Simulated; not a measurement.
# WC3: which structure is lowest, part 4 of 4

2 trial structures of WC3 are relaxed, then compared.

DFT PBE, scalar-relativistic, plane waves, PAW. Earlier steps stand in the parts before.

### Step 8. Relaxing cell and atoms (candidate B)

input.yaml

```yaml
crystal:
  lattice:
    - [-1.5153626395, 1.5153626395, 3.7613297708]
    - [1.5153626395, -1.5153626395, 3.7613297708]
    - [1.5153626395, 1.5153626395, -3.7613297708]
  atoms:
    - { symbol: W, position: [0.0, 0.0, 0.0] }
    - { symbol: C, position: [0.5, 0.5, 0.0] }
    - { symbol: C, position: [0.25, 0.75, 0.5] }
    - { symbol: C, position: [0.75, 0.25, 0.5] }
basis:
  ecutwfc: 420
kpoints:
  mp_grid: { grid: [22, 22, 22] }
hamiltonian:
  xc: pbe
scf:
  occupations: { method: gaussian, width: 0.1 }
output:
  forces: true
  stress: true
  eigenvalues: true
relax:
  adjacent_minimum: "off"
  f_tol: 0.01
  max_steps: 80
  cell: { stress_tol: 0.05 }
```

Started as:

```
> dft run input.yaml --threads 1 --pin off --max-ram 2560MiB --backend cpu --events-out ev --progress --plain --runs-dir out
```

Standard output:

```text
Warning: RAYON_NUM_THREADS=1 ignored (pool sized by the plan → 1); use --threads N
basis.fft_grid_basis auto: the FFT boxes are laid along the combinations [[1, 0, 1], [0, 1, 1], [0, 0, 1]] of the cell's own vectors, 3.031, 3.031 and 4.329 Å long. The dense box has 24×24×30 points. Along the cell's own vectors, as sized, it would have 30×30×30, 1.56 times as many. Of the 16 symmetry operations that the crystal satisfies within crystal.symmetry.tolerance (time reversal apart; of a slab, those that keep its plane) the dense box along the cell's own vectors carries 16, and the one as laid loses 12 of those. basis.fft_grid_basis: typed keeps the cell's own vectors: state it where this run's energies or levels are differenced outside the engine with another run's, or held beside a run that keeps those vectors.
Engine: dft, x86_64-unknown-linux-gnu
Pseudopotentials: kind: paw
Pseudopotential: W, paw, valence charge 14, recommended cutoff 420 eV (normal), W.paw
Pseudopotential: C, paw, valence charge 4, recommended cutoff 420 eV (normal), C.paw
Functional definition: PBE
  parameter kappa = 0.804
  parameter beta = 0.06672455060314922
  exchange = pbe_x(kappa = kappa, mu = beta*pi^2/3)
  correlation = pbe_c(beta = beta)
Crystal: 4 atoms, lattice volume = 34.549 Å³
Basis set: ecut = 420 eV, 657 PW (Γ), FFT grids on a1+a3, a2+a3, a3, exchange–correlation on 48×48×60 points (8 copies of the dense FFT grid, shifted against one another)
Bands: 17, of which v1, the nominal top of the filled ones, is band 13 counted from 1 (12 counted from 0)
Symmetry: 16 space group operations
Space group: I4/mmm (ITA 139), of the structure as read, at distance tolerance 3.3e-5 Å
k-points: 834 of 10648
Non-local potential: W, projectors of the file, l = 0: 3, l = 1: 2, l = 2: 2, l = 3: 1
Non-local potential: C, projectors of the file, l = 0: 2, l = 1: 2, l = 2: 1
PAW form: soft (Blöchl's): semilocal exchange-correlation on the pseudo side does not see the compensation charge
PAW one-centre angular grid: W, 590 points (default); XC on 64 Gauss nodes
PAW one-centre angular grid: C, 110 points (default); XC on 64 Gauss nodes
Initial density: superposition of atomic densities (neutral atoms: chi_scale 0, normalization atom), corrected by the library's trained network
Initial wavefunctions: pseudopotential atomic-orbital guess
Functional: x = pbe(κ = 0.804, μ = 0.2195149727645171), c = pbe(β = 0.06672455060314922)
SCF iter   1: F=—  HF=-11128.768162 eV  |F-HF|=—  |Δ(HF+E_count)|=         —  Δρ=8.99e-3  dr2=1.83e-2  ethr=1.77e-3  ⟨swp⟩=5.0  Hψ=70589  notcnv=0
preconditioner: auto → Kerker (q_TF=auto, 2.602 Å⁻¹)  [metal: Δε(μ)=0.005 eV  Ē_g=8.854 eV  σ=0.100 eV  W_gap=0.03  n_scr=10 (ndim 8)  ℏωp=26.8 eV  f_vac=0.000  D(μ)=1.44/eV (n_scr^D=10)]
SCF iter   2: F=—  HF=-11128.766583 eV  |F-HF|=—  |Δ(HF+E_count)|=   1.58e-3  Δρ=4.45e-3  dr2=3.02e-3  ethr=7.02e-5  ⟨swp⟩=1.0  Hψ=20852  notcnv=0
SCF iter   3: F=—  HF=-11128.766722 eV  |F-HF|=—  |Δ(HF+E_count)|=   1.39e-4  Δρ=1.57e-3  dr2=4.60e-4  ethr=1.16e-5  ⟨swp⟩=1.0  Hψ=14130  notcnv=0
SCF iter   4: F=—  HF=-11128.766686 eV  |F-HF|=—  |Δ(HF+E_count)|=   3.67e-5  Δρ=2.04e-4  dr2=6.69e-6  ethr=1.77e-6  ⟨swp⟩=2.4  Hψ=21374  notcnv=0
SCF iter   5: F=—  HF=-11128.766687 eV  |F-HF|=—  |Δ(HF+E_count)|=   9.50e-7  Δρ=7.23e-5  dr2=1.72e-6  ethr=2.57e-8  ⟨swp⟩=2.1  Hψ=20882  notcnv=0
SCF iter   6: F=-11128.766687 eV  HF=-11128.766687 eV  |F-HF|=7.80e-9  |Δ(HF+E_count)|=   2.51e-8  Δρ=9.80e-6  dr2=2.28e-8  ethr=3.85e-10  ⟨swp⟩=3.7  Hψ=57537  notcnv=0
SCF 1 converged in 6 iterations: F = -11128.766687 eV  dr2 = 2.28e-8
relax step   1: F+E_penalty+E_count = -11128.76668653 eV  Δ(F+E_penalty+E_count) = +0.000e0 eV  max|allowed force component| = 4.857e-17 eV/Å  Δτ_max = 0.0000 Å  P = +0.122 GPa  Ω = 34.549 Å³  (6 SCF iters, dr2 threshold 1.00e-7 eV, accepted)
Crystal: 4 atoms, lattice volume = 34.577 Å³
Initial density: handed on by an earlier stage of this run
Initial wavefunctions: those handed on with the density
iter 1 solved again at ethr=2.15e-7 eV; its pass at ethr=3.10e-3 eV (dr2=5.60e-5 eV) is discarded
SCF iter   1: F=—  HF=-11128.766758 eV  |F-HF|=—  |Δ(HF+E_count)|=         —  Δρ=3.15e-4  dr2=5.93e-5  ethr=2.15e-7  ⟨swp⟩=2.0  Hψ=89333  notcnv=0
preconditioner: auto → Kerker (q_TF=auto, 2.602 Å⁻¹)  [metal: Δε(μ)=0.005 eV  Ē_g=8.837 eV  σ=0.100 eV  W_gap=0.03  n_scr=10 (ndim 8)  ℏωp=26.8 eV  f_vac=0.000  D(μ)=1.45/eV (n_scr^D=10)]
SCF iter   2: F=—  HF=-11128.766745 eV  |F-HF|=—  |Δ(HF+E_count)|=   1.27e-5  Δρ=1.09e-4  dr2=4.15e-6  ethr=2.15e-7  ⟨swp⟩=2.2  Hψ=18855  notcnv=0
SCF iter   3: F=—  HF=-11128.766744 eV  |F-HF|=—  |Δ(HF+E_count)|=   1.01e-6  Δρ=5.05e-5  dr2=7.71e-7  ethr=1.54e-9  ⟨swp⟩=5.6  Hψ=64338  notcnv=0
SCF iter   4: F=-11128.766744 eV  HF=-11128.766744 eV  |F-HF|=1.98e-8  |Δ(HF+E_count)|=   2.10e-7  Δρ=9.67e-6  dr2=3.00e-8  ethr=1.54e-9  ⟨swp⟩=4.7  Hψ=50654  notcnv=0
SCF 2 converged in 4 iterations: F = -11128.766744 eV  dr2 = 3.00e-8
relax step   2: F+E_penalty+E_count = -11128.76674423 eV  Δ(F+E_penalty+E_count) = -5.770e-5 eV  max|allowed force component| = 8.327e-17 eV/Å  Δτ_max = 0.0000 Å  P = -0.035 GPa  Ω = 34.577 Å³  energy of the carried Pulay correction = -5.783e-5 eV  (4 SCF iters, dr2 threshold 4.00e-7 eV, accepted)
Crystal: 4 atoms, lattice volume = 34.574 Å³
iter 1 solved again at ethr=2.76e-7 eV; its pass at ethr=3.10e-3 eV (dr2=7.17e-5 eV) is discarded
SCF iter   1: F=—  HF=-11128.766810 eV  |F-HF|=—  |Δ(HF+E_count)|=         —  Δρ=3.44e-4  dr2=7.41e-5  ethr=2.76e-7  ⟨swp⟩=2.0  Hψ=89357  notcnv=0
preconditioner: auto → Kerker (q_TF=auto, 2.602 Å⁻¹)  [metal: Δε(μ)=0.001 eV  Ē_g=8.838 eV  σ=0.100 eV  W_gap=0.01  n_scr=10 (ndim 8)  ℏωp=26.8 eV  f_vac=0.000  D(μ)=1.45/eV (n_scr^D=10)]
SCF iter   2: F=—  HF=-11128.766795 eV  |F-HF|=—  |Δ(HF+E_count)|=   1.50e-5  Δρ=1.02e-4  dr2=4.48e-6  ethr=2.76e-7  ⟨swp⟩=2.2  Hψ=19040  notcnv=0
SCF iter   3: F=—  HF=-11128.766792 eV  |F-HF|=—  |Δ(HF+E_count)|=   2.84e-6  Δρ=5.25e-5  dr2=9.58e-7  ethr=1.72e-8  ⟨swp⟩=1.5  Hψ=15606  notcnv=0
SCF iter   4: F=-11128.766792 eV  HF=-11128.766792 eV  |F-HF|=4.22e-8  |Δ(HF+E_count)|=   3.03e-7  Δρ=1.17e-5  dr2=5.68e-8  ethr=2.50e-10  ⟨swp⟩=3.2  Hψ=60561  notcnv=0
SCF 3 converged in 4 iterations: F = -11128.766792 eV  dr2 = 5.68e-8
relax step   3: F+E_penalty+E_count = -11128.76679176 eV  Δ(F+E_penalty+E_count) = -4.753e-5 eV  max|allowed force component| = 8.327e-17 eV/Å  Δτ_max = 0.0000 Å  P = +0.061 GPa  Ω = 34.574 Å³  energy of the carried Pulay correction = -3.561e-5 eV  (4 SCF iters, dr2 threshold 6.50e-8 eV, accepted)
Crystal: 4 atoms, lattice volume = 34.582 Å³
iter 1 solved again at ethr=1.00e-8 eV; its pass at ethr=3.10e-3 eV (dr2=2.60e-6 eV) is discarded
SCF iter   1: F=—  HF=-11128.766773 eV  |F-HF|=—  |Δ(HF+E_count)|=         —  Δρ=7.32e-5  dr2=2.53e-6  ethr=1.00e-8  ⟨swp⟩=2.5  Hψ=86207  notcnv=0
preconditioner: auto → Kerker (q_TF=auto, 2.602 Å⁻¹)  [metal: Δε(μ)=0.003 eV  Ē_g=8.836 eV  σ=0.100 eV  W_gap=0.02  n_scr=10 (ndim 8)  ℏωp=26.8 eV  f_vac=0.000  D(μ)=1.45/eV (n_scr^D=10)]
SCF iter   2: F=—  HF=-11128.766770 eV  |F-HF|=—  |Δ(HF+E_count)|=   3.27e-6  Δρ=1.70e-5  dr2=9.45e-8  ethr=9.74e-9  ⟨swp⟩=2.1  Hψ=19708  notcnv=0
SCF iter   3: F=—  HF=-11128.766770 eV  |F-HF|=—  |Δ(HF+E_count)|=   1.83e-8  Δρ=9.00e-6  dr2=2.39e-8  ethr=5.46e-11  ⟨swp⟩=4.7  Hψ=48185  notcnv=0
SCF iter   4: F=-11128.766770 eV  HF=-11128.766770 eV  |F-HF|=6.98e-10  |Δ(HF+E_count)|=   5.72e-9  Δρ=1.52e-6  dr2=1.24e-9  ethr=5.46e-11  ⟨swp⟩=4.0  Hψ=46786  notcnv=0
SCF 4 converged in 4 iterations: F = -11128.766770 eV  dr2 = 1.24e-9
relax step   4: F+E_penalty+E_count = -11128.76676967 eV  Δ(F+E_penalty+E_count) = +2.209e-5 eV  max|allowed force component| = 8.327e-17 eV/Å  Δτ_max = 0.0000 Å  P = -0.016 GPa  Ω = 34.582 Å³  energy of the carried Pulay correction = -5.924e-5 eV  (4 SCF iters, dr2 threshold 1.42e-8 eV, accepted)
Initial wavefunctions: pseudopotential atomic-orbital guess (no wavefunctions were taken with the density)
iter 1 solved again at ethr=1.03e-8 eV; its pass at ethr=3.10e-3 eV (dr2=2.68e-6 eV) is discarded
SCF iter   1: F=—  HF=-11128.766837 eV  |F-HF|=—  |Δ(HF+E_count)|=         —  Δρ=3.57e-5  dr2=1.42e-8  ethr=1.03e-8  ⟨swp⟩=3.8  Hψ=112367  notcnv=0
preconditioner: auto → Kerker (q_TF=auto, 2.602 Å⁻¹)  [metal: Δε(μ)=0.003 eV  Ē_g=8.836 eV  σ=0.100 eV  W_gap=0.01  n_scr=10 (ndim 8)  ℏωp=26.8 eV  f_vac=0.000  D(μ)=1.45/eV (n_scr^D=10)]
SCF iter   2: F=—  HF=-11128.766835 eV  |F-HF|=—  |Δ(HF+E_count)|=   2.00e-6  Δρ=1.82e-5  dr2=3.45e-9  ethr=5.45e-11  ⟨swp⟩=2.2  Hψ=22713  notcnv=0
SCF iter   3: F=—  HF=-11128.766835 eV  |F-HF|=—  |Δ(HF+E_count)|=   2.55e-7  Δρ=8.40e-7  dr2=1.07e-10  ethr=1.33e-11  ⟨swp⟩=2.2  Hψ=20607  notcnv=0
SCF iter   4: F=-11128.766835 eV  HF=-11128.766835 eV  |F-HF|=1.82e-11  |Δ(HF+E_count)|=  2.80e-10  Δρ=2.66e-7  dr2=1.07e-11  ethr=1.00e-12  ⟨swp⟩=5.4  Hψ=54120  notcnv=0
SCF 5 converged in 4 iterations: F = -11128.766835 eV  dr2 = 1.07e-11
relax step   5: F+E_penalty+E_count = -11128.76683540 eV  Δ(F+E_penalty+E_count) = -6.574e-5 eV  max|allowed force component| = 2.776e-17 eV/Å  Δτ_max = 0.0000 Å  P = -0.014 GPa  Ω = 34.582 Å³  stress off target by 1.81e-2 GPa  SCF on the basis re-selected at this cell (its energy is not comparable with the rows above)  (4 SCF iters)
basis re-selected at this cell: Δ(F+E_penalty+E_count) = -6.574e-5 eV, ΔP = +0.002 GPa vs the last step (what re-selecting the basis moved, of the pressure what is left beyond the Pulay correction that the steps carried, after the strain that the cell walked since its last selection, with what the two solves' SCF thresholds leave and, on support functions, any second-order correction that the steps lacked; it is no measure of the basis error at this ecutwfc). This SCF's stress stands 1.81e-2 GPa from its target on what of the cell is left free (relax.cell.stress_tol is 5.00e-2 GPa) and its largest allowed force component is 2.78e-17 eV/Å (relax.f_tol is 1.00e-2 eV/Å): within both
SCF converged after 4 iterations
Free energy (F): -11128.766835 eV
Harris-Foulkes:  -11128.766835 eV  (|F-HF|=1.82e-11)
Internal energy: -11128.759592 eV  (E = F + TS)
E sigma→0 (E₀):  -11128.763214 eV
Entropy (-TS):   -0.007243 eV (-1.811 meV/atom)
Fermi energy:    17.444309 eV
--- Per-component energies (eV) ---
  E_band       = -54.000117
  E_kinetic    = 700.393224
  E_local      = -862.731404  (includes V_loc(G=0)·N_el)
  E_nonlocal   = 82.542856
  E_hartree    = 290.123971
  E_xc         = -409.116781
  E_vxc        = -414.908025  (∫ρ·V_xc dr)
  E_paw        = -8855.809257  (= ΣΔE_a)
  E_vpaw       = -139.544644  (= ΣTr[D̂ρ^β])
  E_aug_tail   = -0.000094  (compensation charges beyond the density's cutoff)
  E_ewald      = -2074.162107
  E_smearing   = -0.007243  (= −TS)
  E_closure    = -0.000000  (closes the sum)
  Σ components = -11128.766835   (vs F -11128.766835, Δ=0.00e0)
--- Forces (eV/Å), atoms counted from 1 ---
  atom   1  W     -0.00000000     0.00000000     0.00000000
  atom   2  C      0.00000000     0.00000000     0.00000000
  atom   3  C     -0.00000000     0.00000000     0.00000000
  atom   4  C      0.00000000    -0.00000000     0.00000000
  max |Σ_I F_I| component: 3.16e-30 eV/Å
--- Stress (GPa, compression-positive) ---
       -0.018102       0.000000      -0.000000
        0.000000      -0.018102       0.000000
        0.000000       0.000000      -0.006031
  P = ⅓ Tr σ = -0.0141 GPa (-0.141 kbar)
--- Band table (eV; the first three rows and the last of 834) ---
  k-point 0: bands = ["-57.8326", "-22.0412", "-21.9554", "-21.9554", "0.2829", "6.5454", "10.6415", "11.6660", "12.2711", "12.2711", "12.7760", "16.1981", "16.1981", "17.6876", "20.3864", "20.7571", "20.7571"]
  k-point 1: bands = ["-57.8319", "-22.0396", "-21.9632", "-21.9624", "0.3539", "6.6092", "10.5302", "11.4874", "11.6405", "12.3724", "13.6322", "15.3267", "16.3324", "18.4373", "20.1754", "20.7448", "20.8299"]
  k-point 2: bands = ["-57.8299", "-22.0349", "-21.9858", "-21.9830", "0.5642", "6.7933", "10.2803", "10.5764", "11.5802", "12.5834", "14.0047", "14.7552", "16.7112", "19.3409", "19.8946", "20.7105", "20.7298"]
  k-point 833: bands = ["-57.8324", "-22.0696", "-21.9581", "-21.9581", "2.4640", "2.9693", "10.2720", "13.0044", "13.1474", "13.1474", "16.8669", "16.8669", "16.8744", "17.6587", "17.6587", "17.7522", "17.9985"]
--- Relaxed structure (4 steps of the walk, 4 accepted, 1 SCFs on fresh bases) ---
  F+E_penalty+E_count = -11128.76683540 eV   max|allowed force component| = 2.776e-17 eV/Å   (the final SCF, on the basis selected at the relaxed cell)
  cell:  # Å, volume = 34.5825 Å³
    - [-1.5143662734209444, 1.5143662734209444, 3.769938729800004]
    - [1.5143662734209444, -1.5143662734209444, 3.769938729800004]
    - [1.5143662734209444, 1.5143662734209444, -3.769938729800004]
  atoms:
    - { symbol: W, position: [-5.56034792402849e-35, 6.156099487317256e-35, 5.95751563288766e-36] }
    - { symbol: C, position: [0.5, 0.5, -1.5001423989928944e-34] }
    - { symbol: C, position: [0.25000000000000006, 0.7499999999999999, 0.49999999999999994] }
    - { symbol: C, position: [0.7499999999999999, 0.25000000000000006, 0.49999999999999994] }
```

Run time: 4.7 min. Hardware: 1 thread of an x86-64 CPU, shared host; peak memory 0.74 GiB.

Step by step:

```csv
step,energy from step 1 (eV/cell),largest force component (eV/Å),pressure (GPa),volume (Å³)
1,0.0000,0.0000,0.12,34.55
2,-0.0001,0.0000,-0.03,34.58
3,-0.0001,0.0000,0.06,34.57
4,-0.0001,0.0000,-0.02,34.58
5,-0.0001,0.0000,-0.01,34.58
```

Step 1 is the start. Step 5 repeats the geometry before it on a plane-wave basis chosen anew for that cell, so its energy need not be comparable with the rows above.

Lengths and angles in the start's conventional setting:

|  | before | after | change |
| --- | --- | --- | --- |
| a (Å) | 3.031 | 3.029 | -0.1 % |
| b (Å) | 3.031 | 3.029 | -0.1 % |
| c (Å) | 7.523 | 7.540 | +0.2 % |
| volume (Å³/atom) | 8.64 | 8.65 | +0.1 % |
| shortest distance (Å) | 2.143 | 2.142 | -0.1 % |
| space group (0.01 Å) | I4/mmm | I4/mmm | same |

The run keeps the 16 symmetry operations of the start, so it could not have lowered the symmetry.

### Step 9. What came out

What follows sums up all 4 parts.

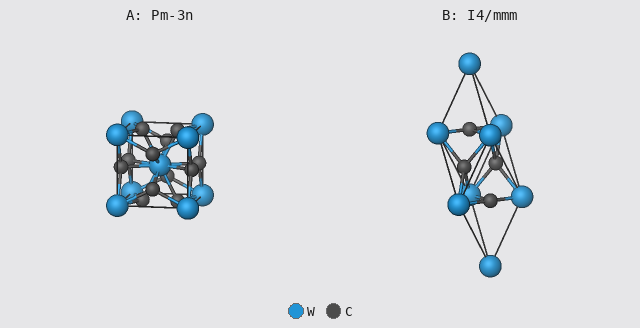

The relaxed structures, one cell each, at one scale.

Formation energies count from the elements, computed with the same settings in runs not shown here.

```
candidate                                 start  space group at the end  atoms  volume (Å³/atom)  energy above the lowest (meV/atom)  gap on the mesh (eV)  formation energy (eV/atom)
        A             A15 type (Pm-3n, No. 223)                   Pm-3n      8              8.45                                 0.0                  0.00                      +2.107
        B  TiAl3 (D0_22) type (I4/mmm, No. 139)                  I4/mmm      4              8.65                               116.7                  0.00                      +2.224
```

**Reading.** A (Pm-3n) is lowest, 117 meV/atom under B. The ranking holds among these candidates alone. The lowest formation energy here, +2.11 eV/atom, is positive, so the elements lie lower than the structures tried; another structure of the compound can lie lower. The runs treat W without spin-orbit coupling.
